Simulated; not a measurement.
## Single-point calculation of ZnBr

The run: single-point calculation of ZnBr (4 atoms in the cell). Method and program: DFT PBE, scalar-relativistic, plane waves, PAW, no spin polarisation.

The structure was made by swapping elements on the sites of another compound; it need not be a known phase. It belongs to a series of runs on one base structure; here: ScCl type (R-3m, No. 166). Figures and captions count atoms from 1; the log counts them from 0 in places.

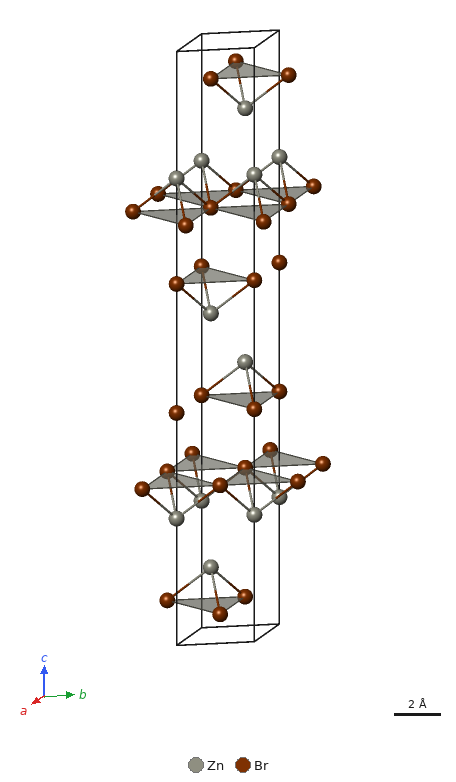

**Figure 1.** The structure (polyhedral view of the cell 3 times as large as that of the calculation, set on its symmetry axes, seen slightly off an axis; polyhedra are completed across the faces of the cell).

Summary:

```csv
quantity,value
outcome,converged
space group (tolerance 0.01 Å),R-3m (166)
electrons treated,38
free energy,−12205.6524 eV
Fermi energy,6.336 eV
gap on the k-point mesh,0.07 eV
pressure,1.57 GPa
largest force (length of the vector),0.753 eV/Å
hardware,"1 thread of AMD EPYC (Zen 3), 192 GiB of memory available, shared host"
wall time,4.7 s
peak memory,0.41 GiB
```

Input file:
```yaml
crystal:
  lattice:
    - [1.7363573315, 1.0024863728, 8.9025943271]
    - [-1.7363573315, 1.0024863728, 8.9025943271]
    - [0.0, -2.0049727456, 8.9025943271]
  atoms:
    - { symbol: Zn, position: [0.2137, 0.2137, 0.2137] }
    - { symbol: Zn, position: [0.7863, 0.7863, 0.7863] }
    - { symbol: Br, position: [0.3914, 0.3914, 0.3914] }
    - { symbol: Br, position: [0.6086, 0.6086, 0.6086] }
basis:
  ecutwfc: 420
kpoints:
  mp_grid: { grid: [6, 6, 6] }
hamiltonian:
  xc: pbe
scf:
  occupations: { method: gaussian, width: 0.1 }
  lower_state_search: "off"
output:
  forces: true
  stress: true
  eigenvalues: true
```

Run as:
```bash
dft run input.yaml --threads 1 --pin off --max-ram 2560MiB --backend cpu --events-out ev --progress --plain --runs-dir out
```

Output:
```
basis.fft_grid_basis auto: the FFT boxes are laid along the combinations [[1, 0, -1], [0, 1, -1], [0, 0, 1]] of the cell's own vectors, 3.473, 3.473 and 9.126 Å long. The dense box has 24×24×64 points. Along the cell's own vectors, as sized, it would have 64×64×64, 7.11 times as many. Of the 12 symmetry operations that the crystal satisfies within crystal.symmetry.tolerance (time reversal apart; of a slab, those that keep its plane) the dense box along the cell's own vectors carries 12, and the one as laid loses 8 of those. basis.fft_grid_basis: typed keeps the cell's own vectors: state it where this run's energies or levels are differenced outside the engine with another run's, or held beside a run that keeps those vectors.
Engine: dft, x86_64-unknown-linux-gnu
Pseudopotentials: kind: paw
Pseudopotential: Zn, paw, valence charge 12, recommended cutoff 420 eV (normal), Zn.paw
Pseudopotential: Br, paw, valence charge 7, recommended cutoff 420 eV (normal), Br.paw
Functional definition: PBE
  parameter kappa = 0.804
  parameter beta = 0.06672455060314922
  exchange = pbe_x(kappa = kappa, mu = beta*pi^2/3)
  correlation = pbe_c(beta = beta)
Crystal: 4 atoms, lattice volume = 92.979 Å³
Basis set: ecut = 420 eV, 1805 PW (Γ), FFT grids on a1−a3, a2−a3, a3, exchange–correlation on 48×48×128 points (8 copies of the dense FFT grid, shifted against one another)
Bands: 23, of which v1, the nominal top of the filled ones, is band 19 counted from 1 (18 counted from 0)
Symmetry: 12 space group operations
Space group: R-3m (ITA 166), of the structure as read, at distance tolerance 4.5e-5 Å
k-points: 32 of 216
Non-local potential: Zn, projectors of the file, l = 0: 2, l = 1: 2, l = 2: 3, l = 3: 1
Non-local potential: Br, projectors of the file, l = 0: 2, l = 1: 2, l = 2: 2
PAW form: soft (Blöchl's): semilocal exchange-correlation on the pseudo side does not see the compensation charge
PAW one-centre angular grid: Zn, 590 points (default); XC on 64 Gauss nodes
PAW one-centre angular grid: Br, 110 points (default); XC on 64 Gauss nodes
Initial density: superposition of atomic densities (neutral atoms: chi_scale 0, normalization atom), corrected by the library's trained network
Initial wavefunctions: pseudopotential atomic-orbital guess
Functional: x = pbe(κ = 0.804, μ = 0.2195149727645171), c = pbe(β = 0.06672455060314922)
SCF iter   1: F=—  HF=-12205.664813 eV  |F-HF|=—  |Δ(HF+E_count)|=         —  Δρ=3.12e-3  dr2=6.36e-2  ethr=1.77e-3  ⟨swp⟩=6.5  Hψ=3480  notcnv=0
preconditioner: auto → LDOS  [metal: Δε(μ)=0.065 eV  Ē_g=10.236 eV  σ=0.100 eV  W_gap=0.36  n_scr=24 (ndim 8)  ℏωp=23.7 eV  f_vac=0.012  D(μ)=1.10/eV (n_scr^D=4)  β→1.0]
SCF iter   2: F=—  HF=-12205.653839 eV  |F-HF|=—  |Δ(HF+E_count)|=   1.10e-2  Δρ=1.97e-3  dr2=6.65e-3  ethr=1.67e-4  ⟨swp⟩=2.7  Hψ=1558  notcnv=0
SCF iter   3: F=—  HF=-12205.652794 eV  |F-HF|=—  |Δ(HF+E_count)|=   1.05e-3  Δρ=9.04e-4  dr2=1.83e-3  ethr=1.75e-5  ⟨swp⟩=2.5  Hψ=1305  notcnv=0
SCF iter   4: F=—  HF=-12205.652405 eV  |F-HF|=—  |Δ(HF+E_count)|=   3.89e-4  Δρ=3.88e-4  dr2=1.17e-4  ethr=4.83e-6  ⟨swp⟩=2.0  Hψ=1280  notcnv=0
SCF iter   5: F=—  HF=-12205.652370 eV  |F-HF|=—  |Δ(HF+E_count)|=   3.44e-5  Δρ=1.35e-4  dr2=1.78e-5  ethr=3.07e-7  ⟨swp⟩=2.0  Hψ=1263  notcnv=0
SCF iter   6: F=—  HF=-12205.652355 eV  |F-HF|=—  |Δ(HF+E_count)|=   1.49e-5  Δρ=3.54e-5  dr2=1.26e-6  ethr=4.70e-8  ⟨swp⟩=2.0  Hψ=1272  notcnv=0
SCF iter   7: F=-12205.652356 eV  HF=-12205.652356 eV  |F-HF|=4.50e-8  |Δ(HF+E_count)|=   7.88e-7  Δρ=1.07e-5  dr2=9.99e-8  ethr=2.63e-10  ⟨swp⟩=4.0  Hψ=3669  notcnv=0
SCF 1 converged in 7 iterations: F = -12205.652356 eV  dr2 = 9.99e-8
  greatest PAW one-centre occupation: 0.986 electrons in one spin orbital (limit 2), on the Zn atom at site 1 (counted from 0), in its partial waves of l = 2
SCF converged after 7 iterations
Free energy (F): -12205.652356 eV
Harris-Foulkes:  -12205.652356 eV  (|F-HF|=4.50e-8)
Internal energy: -12205.646863 eV  (E = F + TS)
E sigma→0 (E₀):  -12205.649610 eV
Entropy (-TS):   -0.005493 eV (-1.373 meV/atom)
Fermi energy:    6.335717 eV
--- Per-component energies (eV) ---
  E_band       = -12.986513
  E_kinetic    = 527.276743
  E_local      = -4627.383285  (includes V_loc(G=0)·N_el)
  E_nonlocal   = 1372.672832
  E_hartree    = 1922.786173
  E_xc         = -800.256558
  E_vxc        = -306.997267  (∫ρ·V_xc dr)
  E_paw        = -8153.195545  (= ΣΔE_a)
  E_vpaw       = -824.123181  (= ΣTr[D̂ρ^β])
  E_aug_tail   = -0.000807  (compensation charges beyond the density's cutoff)
  E_ewald      = -2447.546415
  E_smearing   = -0.005493  (= −TS)
  E_closure    = 0.000000  (closes the sum)
  Σ components = -12205.652356   (vs F -12205.652356, Δ=0.00e0)
--- Forces (eV/Å), atoms counted from 1 ---
  atom   1  Zn     0.00000000    -0.00000000    -0.75280737
  atom   2  Zn     0.00000000     0.00000000     0.75280737
  atom   3  Br     0.00000000    -0.00000000     0.51165493
  atom   4  Br     0.00000000     0.00000000    -0.51165493
  max |Σ_I F_I| component: 1.11e-16 eV/Å
--- Stress (GPa, compression-positive) ---
        4.865453       0.000000       0.000000
        0.000000       4.865453       0.000000
        0.000000       0.000000      -5.018444
  P = ⅓ Tr σ = 1.5708 GPa (15.708 kbar)
--- Band table (eV; the first three rows and the last of 32) ---
  k-point 0: bands = ["-10.0306", "-9.7668", "-0.9630", "-0.8821", "-0.8227", "-0.8227", "-0.7687", "-0.7687", "-0.6012", "-0.6012", "-0.5852", "-0.5852", "-0.3243", "1.5363", "3.2564", "4.7786", "4.7786", "4.9184", "4.9184", "8.3822", "10.3328", "12.1218", "14.0754"]
  k-point 1: bands = ["-9.8304", "-9.5889", "-0.8931", "-0.8481", "-0.8020", "-0.7837", "-0.7180", "-0.7153", "-0.6858", "-0.6351", "-0.5754", "-0.5646", "-0.1280", "1.5011", "3.2801", "3.7305", "3.9872", "4.4794", "4.6672", "8.4965", "11.4071", "11.7087", "12.8305"]
  k-point 2: bands = ["-9.3701", "-9.2010", "-0.9872", "-0.9089", "-0.7923", "-0.7823", "-0.7148", "-0.6704", "-0.6509", "-0.5896", "-0.5435", "-0.5057", "0.5379", "1.0312", "1.7077", "3.0199", "3.9880", "4.1910", "4.7231", "7.7536", "9.2252", "10.5069", "12.1847"]
  k-point 31: bands = ["-10.0201", "-9.7791", "-0.9637", "-0.8217", "-0.8217", "-0.7902", "-0.7691", "-0.7691", "-0.6012", "-0.6012", "-0.5859", "-0.5859", "0.0254", "0.5290", "4.4230", "4.7867", "4.7867", "4.9105", "4.9105", "7.1251", "10.8514", "12.5079", "13.9314"]
```

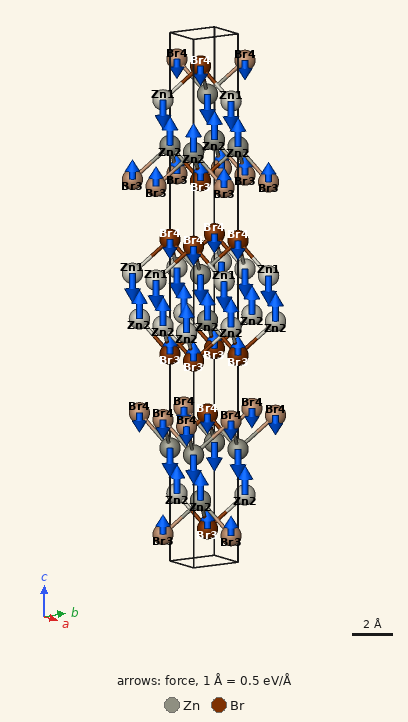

**Figure 2.** Forces on the atoms as blue arrows (ball-and-stick view of the cell 3 times as large as that of the calculation, set on its symmetry axes, seen slightly off an axis; neighbours outside the cell are drawn fainter; atoms are numbered from 1 in the order of the input). The largest act on Zn1, Zn2 (0.75 eV/Å); Br3, Br4 (0.51 eV/Å). The geometry is not a stationary point of this energy.

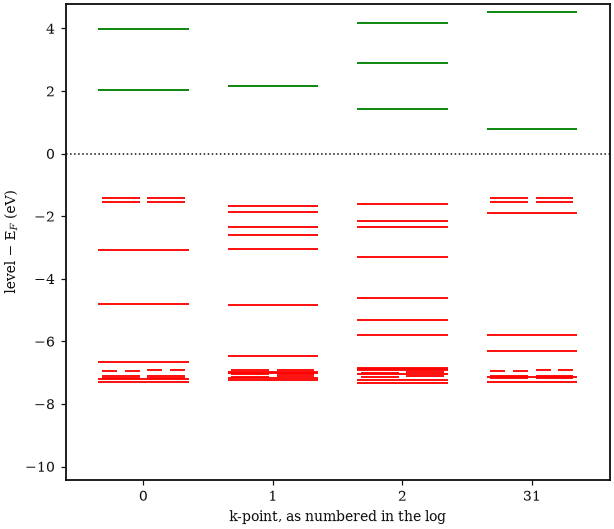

**Figure 3.** Kohn–Sham levels near the Fermi level (dotted) at the few k-points that the log prints; levels within 0.02 eV of each other stand side by side. Among these points the highest filled and lowest empty levels are 2.21 eV apart; the gap on the full mesh, 0.07 eV, has an edge at a point that isn't printed.
